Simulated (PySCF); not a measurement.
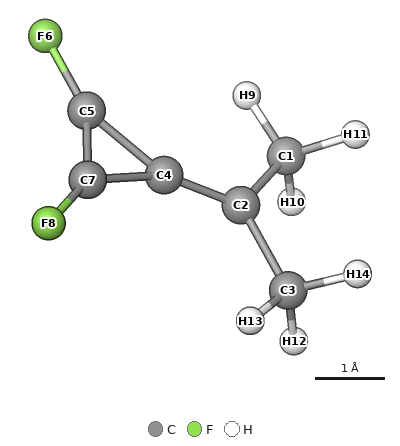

The structure (ball-and-stick view, seen at a tilt; atoms are numbered from 1 in the order of the input).

## Run report: C6H6F2, NMR shielding calculation

C6H6F2, SMILES CC(C)=C1C(F)=C1F, computed with GIAO r2SCAN/LANL2DZ NMR shielding, non-relativistic, gas phase (PySCF 2.14.0).

The run did not end well. The geometry comes from this level: GFN2-xTB.

The input:
```
{"job": {"kind": "nmr", "xc": "r2SCAN", "basis": "LANL2DZ", "pop": true, "scf": {"diis": false, "max_cycle": 63}}, "charge": 0, "multiplicity": 1}
C     -1.207980    -0.639202     1.089634
C     -0.400134     0.042956     0.022390
C     -1.157114     0.897398    -0.954283
C      0.902824    -0.099056    -0.053063
C      2.194199    -0.635156     0.393634
F      2.856680    -1.384242     1.250641
C      2.217861     0.152916    -0.655112
F      2.919958     0.753226    -1.593909
H     -0.571400    -1.230065     1.741769
H     -1.951465    -1.294557     0.637109
H     -1.736193     0.099793     1.691199
H     -1.898818     0.298569    -1.481595
H     -0.485916     1.343617    -1.682217
H     -1.683181     1.693330    -0.428361
```

The first line tells a small driver script what to run in PySCF; the rest is the geometry in Å.

Run on 1 CPU thread, shared host.

Command:
```bash
OMP_NUM_THREADS=1 python <driver script> task.json out
```

What the program printed:
```
final grid: 122688 points
cycle   1  E = -431.4055546824  dE =  1.365e+00  |g| = 7.087e-01  |ddm| = 4.380e+00
cycle   2  E = -431.0502130218  dE =  3.553e-01  |g| = 1.430e+00  |ddm| = 2.371e+00
cycle   3  E = -429.9335687686  dE =  1.117e+00  |g| = 2.443e+00  |ddm| = 4.269e+00
cycle   4  E = -417.1495515507  dE =  1.278e+01  |g| = 5.704e+00  |ddm| = 1.356e+01
cycle   5  E = -323.2772497661  dE =  9.387e+01  |g| = 8.357e+00  |ddm| = 4.700e+01
cycle   6  E = -324.7667867721  dE = -1.490e+00  |g| = 7.044e+00  |ddm| = 5.944e+01
cycle   7  E = -268.9728109638  dE =  5.579e+01  |g| = 8.140e+00  |ddm| = 8.095e+01
cycle   8  E = -232.6601764972  dE =  3.631e+01  |g| = 6.742e+00  |ddm| = 8.216e+01
cycle   9  E = -264.0445000148  dE = -3.138e+01  |g| = 7.488e+00  |ddm| = 9.388e+01
cycle  10  E = -232.6470354944  dE =  3.140e+01  |g| = 6.749e+00  |ddm| = 9.384e+01
[... 43 cycles left out ...]
cycle  54  E = -232.6469880938  dE =  3.140e+01  |g| = 6.749e+00  |ddm| = 9.385e+01
cycle  55  E = -264.0434216194  dE = -3.140e+01  |g| = 7.488e+00  |ddm| = 9.385e+01
cycle  56  E = -232.6469880938  dE =  3.140e+01  |g| = 6.749e+00  |ddm| = 9.385e+01
cycle  57  E = -264.0434216194  dE = -3.140e+01  |g| = 7.488e+00  |ddm| = 9.385e+01
cycle  58  E = -232.6469880938  dE =  3.140e+01  |g| = 6.749e+00  |ddm| = 9.385e+01
cycle  59  E = -264.0434216194  dE = -3.140e+01  |g| = 7.488e+00  |ddm| = 9.385e+01
cycle  60  E = -232.6469880938  dE =  3.140e+01  |g| = 6.749e+00  |ddm| = 9.385e+01
cycle  61  E = -264.0434216195  dE = -3.140e+01  |g| = 7.488e+00  |ddm| = 9.385e+01
cycle  62  E = -232.6469880938  dE =  3.140e+01  |g| = 6.749e+00  |ddm| = 9.385e+01
cycle  63  E = -264.0434216194  dE = -3.140e+01  |g| = 7.488e+00  |ddm| = 9.385e+01
SCF not converged, last energy = -264.0434216194
```

Outcome:

- outcome: not converged
- total energy: −264.043422 hartree
- HOMO: −71.46 eV
- LUMO: −67.27 eV
- dipole moment: 460.50 D
- wall time: 2.1 min
- peak memory: 0.49 GiB

Diagnosis:

Some settings of this run were drawn to be unusual or wrong. The run did not converge. At least one of its steps failed, so the values that rest on that step are not results.

Hardware: one thread of Intel Xeon at 2.5 GHz. The machine was shared with other jobs.
